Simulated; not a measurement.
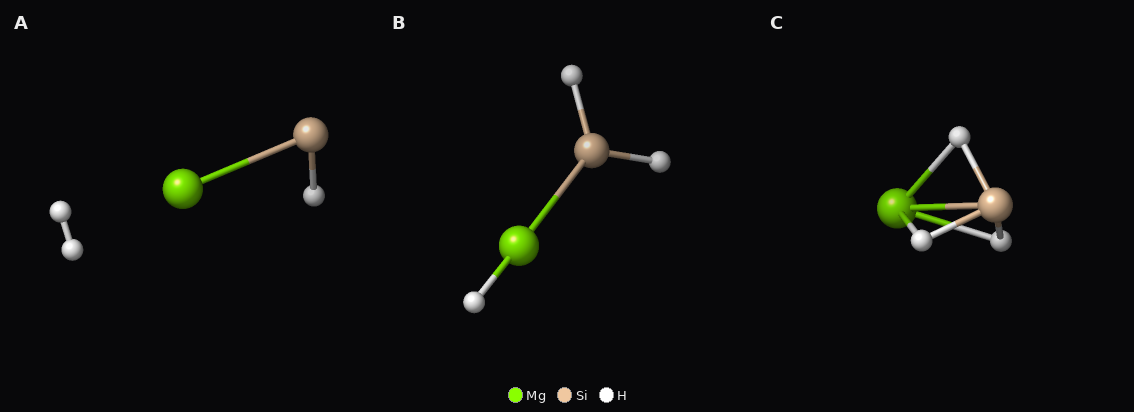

3 stationary structures of one formula. Charge +1, singlet. Geometries: PBE-D4/def2-SVP. Electronic energies: PBE-D4/def2-SVP, without zero-point energy. No frequency run is at hand to confirm each as a minimum.

> Which is lowest in energy, and by how much?

C is lowest (C3v); B lies 24.0 kcal/mol above it, A lies 32.6 kcal/mol above it.

Cost: 3 timed runs behind this (inputs of 5 atoms) took 7 to 19 s of wall time each, on 2 threads of Arm Neoverse V1. The hosts were shared with other jobs. The program was a development build.
